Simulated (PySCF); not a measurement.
```xyz
5
charge 0, multiplicity 1
Sn   -1.3688   -1.2654    0.0245
H     0.2148   -1.3076    0.6510
H    -1.5624   -2.5173   -1.1147
H    -2.4870   -1.4736    1.2927
H    -1.6405    0.2370   -0.7312
```

What structure does this define?

The molecule is SnH₄. This geometry has Td symmetry. Coordination: 1 Sn tetrahedral.

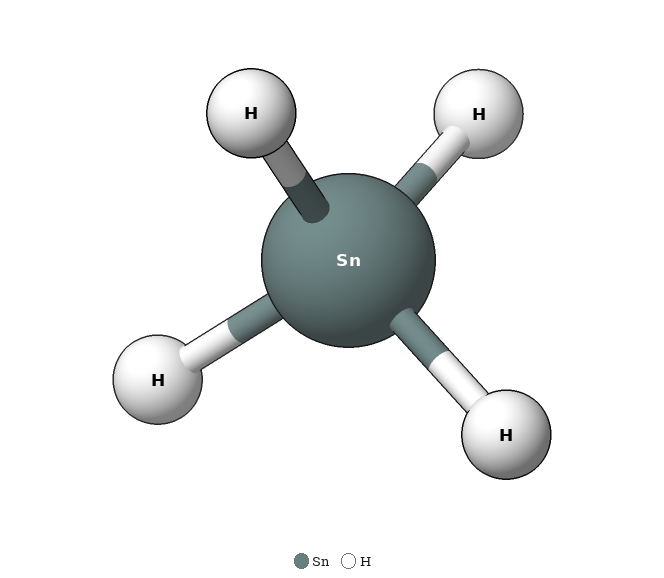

Source: calculation with PySCF.

A run of the CCSD(T)/def2-TZVPP calculation behind this (5 atoms in its input) needed 23 s on 4 threads of Arm Neoverse V1. The host was shared, so the time is rough.
